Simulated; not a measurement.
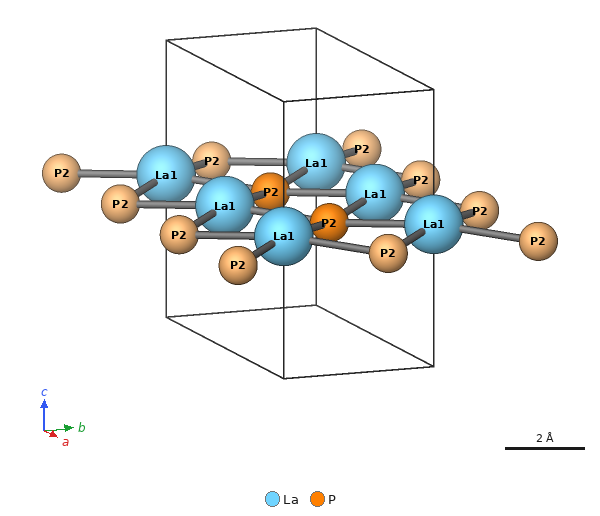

Fig. 1: The structure (ball-and-stick view of the 2 × 1 repeat of the cell, with the vacuum cut short, seen slightly off an axis; neighbours outside the cell are drawn fainter; atoms are numbered from 1 in the order of the input). Near neighbours in the crystal (not all of them lie inside the picture): La has 4 P at 2.91 Å; P has 4 La at 2.91 Å.

**LaP: single-point calculation**

The run: single-point calculation of LaP (slab, 2 atoms in the cell). Method and program: DFT PBE+D3(BJ), scalar-relativistic, plane waves, PAW, no spin polarisation.

Figures and captions count atoms from 1; the log counts them from 0 in places.

## Input
```yaml
crystal:
  lattice:
    - [4.102775, 0.0, 0.0]
    - [0.0, 4.102775, 0.0]
    - [0.0, 0.0, 28.0]
  atoms:
    - { symbol: La, position: [0.0, 0.0, 0.5035714286] }
    - { symbol: P, position: [0.5, 0.5, 0.4964285714] }
  periodic: [true, true, false]
basis:
  ecutwfc: 420
kpoints:
  mp_grid: { grid: [4, 4, 1] }
hamiltonian:
  xc: pbe
  dispersion: d3bj
scf:
  occupations: { method: gaussian, width: 0.1 }
output:
  forces: true
  stress: true
  eigenvalues: true
```

Run on 2 threads of Intel Xeon (Sapphire Rapids), 16 GiB of memory available, shared host.

Launched with:
```bash
dft run input.yaml --threads 2 --pin off --max-ram 5632MiB --backend cpu --events-out ev --progress --plain --runs-dir out
```

## Log
```
Engine: dft, x86_64-unknown-linux-gnu
Pseudopotentials: kind: paw
Pseudopotential: La, paw, valence charge 11, recommended cutoff 420 eV (normal), La.paw
Pseudopotential: P, paw, valence charge 5, recommended cutoff 420 eV (normal), P.paw
Functional definition: PBE
  parameter kappa = 0.804
  parameter beta = 0.06672455060314922
  exchange = pbe_x(kappa = kappa, mu = beta*pi^2/3)
  correlation = pbe_c(beta = beta)
Crystal: 2 atoms, lattice volume = 471.317 Å³
Basis set: ecut = 420 eV, 9213 PW (Γ), exchange–correlation on 60×60×384 points (8 copies of the dense FFT grid, shifted against one another)
Bands: 12, of which v1, the nominal top of the filled ones, is band 8 counted from 1 (7 counted from 0)
Symmetry: 8 space group operations
Space group: P4mm (ITA 99), of the structure as read, at distance tolerance 7.8e-5 Å
k-points: 6 of 16
Non-local potential: La, projectors of the file, l = 0: 3, l = 1: 2, l = 2: 2, l = 3: 3
Non-local potential: P, projectors of the file, l = 0: 2, l = 1: 2, l = 2: 2
PAW form: soft (Blöchl's): semilocal exchange-correlation on the pseudo side does not see the compensation charge
PAW one-centre angular grid: La, 590 points (default); XC on 64 Gauss nodes
PAW one-centre angular grid: P, 110 points (default); XC on 64 Gauss nodes
Initial density: superposition of atomic densities (neutral atoms: chi_scale 0, normalization atom), corrected by the library's trained network
Initial wavefunctions: pseudopotential atomic-orbital guess
Functional: x = pbe(κ = 0.804, μ = 0.2195149727645171), c = pbe(β = 0.06672455060314922)
SCF iter   1: F=—  HF=-7007.626431 eV  |F-HF|=—  |Δ(HF+E_count)|=         —  Δρ=9.49e-4  dr2=1.49e-2  ethr=1.77e-3  ⟨swp⟩=7.8  Hψ=536  notcnv=0
preconditioner: auto → LDOS  [insulator: Δε(μ)=0.109 eV  Ē_g=4.913 eV  σ=0.100 eV  W_gap=0.54  n_scr=24 (ndim 8)  ℏωp=4.8 eV  f_vac=0.792  D(μ)=1.45/eV (n_scr^D=6)  ε∞_Penn≈2.0  β→1.0]
SCF iter   2: F=—  HF=-7007.630482 eV  |F-HF|=—  |Δ(HF+E_count)|=   4.05e-3  Δρ=7.98e-4  dr2=2.70e-2  ethr=9.29e-5  ⟨swp⟩=3.8  Hψ=213  notcnv=0
SCF iter   3: F=—  HF=-7007.626814 eV  |F-HF|=—  |Δ(HF+E_count)|=   3.67e-3  Δρ=2.77e-4  dr2=2.08e-3  ethr=9.29e-5  ⟨swp⟩=3.2  Hψ=143  notcnv=0
SCF iter   4: F=—  HF=-7007.626505 eV  |F-HF|=—  |Δ(HF+E_count)|=   3.09e-4  Δρ=5.93e-5  dr2=2.41e-5  ethr=1.30e-5  ⟨swp⟩=3.2  Hψ=147  notcnv=0
SCF iter   5: F=—  HF=-7007.626576 eV  |F-HF|=—  |Δ(HF+E_count)|=   7.08e-5  Δρ=1.96e-5  dr2=3.26e-6  ethr=1.51e-7  ⟨swp⟩=3.7  Hψ=160  notcnv=0
SCF iter   6: F=-7007.626577 eV  HF=-7007.626577 eV  |F-HF|=1.47e-7  |Δ(HF+E_count)|=   7.92e-7  Δρ=4.24e-6  dr2=8.98e-8  ethr=6.25e-10  ⟨swp⟩=13.7  Hψ=673  notcnv=0
SCF 1 converged in 6 iterations: F = -7007.626577 eV  dr2 = 8.98e-8
  greatest PAW one-centre occupation: 0.971 electrons in one spin orbital (limit 2), on the La atom at site 0 (counted from 0), in its partial waves of l = 0
```

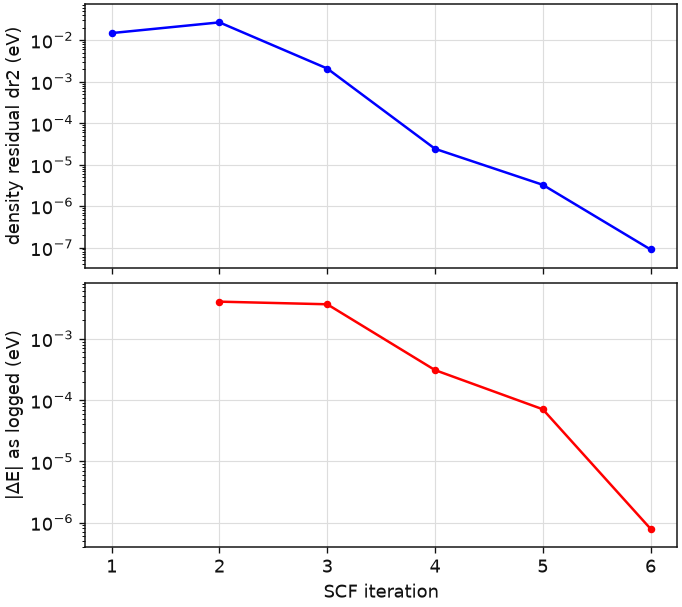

Fig. 2: Convergence of the self-consistent field: density residual dr2 and size of the energy change against the SCF iteration. The residual falls almost steadily, with no more than small rises.

```
SCF converged after 6 iterations
Free energy (F): -7007.626577 eV
Harris-Foulkes:  -7007.626577 eV  (|F-HF|=1.47e-7)
Internal energy: -7007.619008 eV  (E = F + TS)
E sigma→0 (E₀):  -7007.622792 eV
Entropy (-TS):   -0.007569 eV (-3.785 meV/atom)
Fermi energy:    -3.272009 eV
--- Per-component energies (eV) ---
  E_band       = -240.438973
  E_kinetic    = 259.942577
  E_local      = -9073.484723  (includes V_loc(G=0)·N_el)
  E_nonlocal   = 131.309351
  E_hartree    = 4360.389506
  E_xc         = -199.488036
  E_vxc        = -206.389397  (∫ρ·V_xc dr)
  E_paw        = -5987.043952  (= ΣΔE_a)
  E_vpaw       = -72.591302  (= ΣTr[D̂ρ^β])
  E_aug_tail   = 0.000003  (compensation charges beyond the density's cutoff)
  E_ewald      = 3501.051182
  E_disp       = -0.294916  (pairwise vdW)
  E_smearing   = -0.007569  (= −TS)
  E_closure    = 0.000000  (closes the sum)
  Σ components = -7007.626577   (vs F -7007.626577, Δ=0.00e0)
--- Forces (eV/Å), atoms counted from 1 ---
  atom   1  La    -0.00000000    -0.00000000    -0.18941928
  atom   2  P      0.00000000    -0.00000000     0.18914452
  max |Σ_I F_I| component: 2.75e-4 eV/Å
--- 2D stress c σ (N/m, compression-positive) ---
       -0.371449       0.000000       0.000000
        0.000000      -0.371449       0.000000
        0.000000       0.000000       0.000000
  P = ½ c Tr σ = -0.3714 N/m
--- Band table (eV; the first three rows and the last of 6) ---
  k-point 0: bands = ["-35.8536", "-19.8267", "-19.3545", "-19.3545", "-12.2552", "-4.4405", "-3.3411", "-3.3411", "-3.2406", "-2.5362", "-1.1674", "-1.1592"]
  k-point 1: bands = ["-35.8407", "-19.8068", "-19.6257", "-19.3225", "-11.6807", "-5.0365", "-4.5730", "-4.4094", "-2.1411", "-1.9794", "-1.2656", "-1.0953"]
  k-point 2: bands = ["-35.8277", "-19.8726", "-19.7861", "-19.2900", "-11.0322", "-6.1340", "-5.1073", "-4.8238", "-1.4176", "-1.2837", "-1.2662", "-1.1716"]
  k-point 5: bands = ["-35.8040", "-19.7511", "-19.6961", "-19.6961", "-12.0521", "-3.7954", "-3.7954", "-3.7306", "-2.1062", "-2.1062", "-1.0692", "-1.0528"]
```

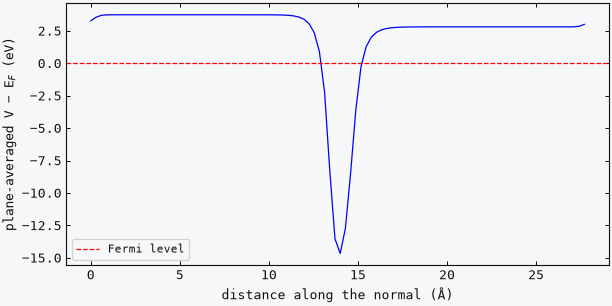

Fig. 3: Plane average of the electrostatic potential energy of an electron across the cell, from the Fermi level. The vacuum level lies 2.81 eV above the Fermi level on the upper side and 3.74 eV on the lower.

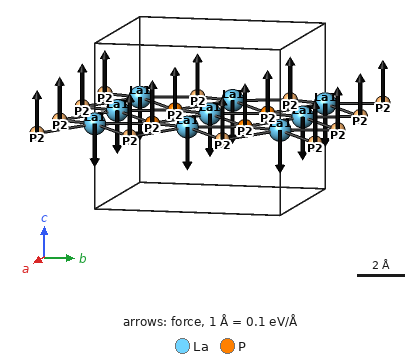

Fig. 4: Forces on the atoms as black arrows (ball-and-stick view of the 2 × 2 repeat of the cell, with the vacuum cut short, seen slightly off an axis; neighbours outside the cell are drawn fainter; atoms are numbered from 1 in the order of the input). The largest act on La1 (0.19 eV/Å); P2 (0.19 eV/Å). The geometry is not a stationary point of this energy.

## Summary

| quantity | value |
| --- | --- |
| outcome | converged |
| electrons treated | 16 |
| free energy | −7007.6266 eV |
| work function, top face | 2.81 eV |
| work function, bottom face | 3.74 eV |
| Fermi energy | −3.272 eV |
| gap on the k-point mesh | 0.10 eV |
| work function (upper face) | 2.81 eV |
| largest force (length of the vector) | 0.189 eV/Å |
| wall time | 2.3 s (CPU time 4.2 s) |
| peak memory | 0.57 GiB |
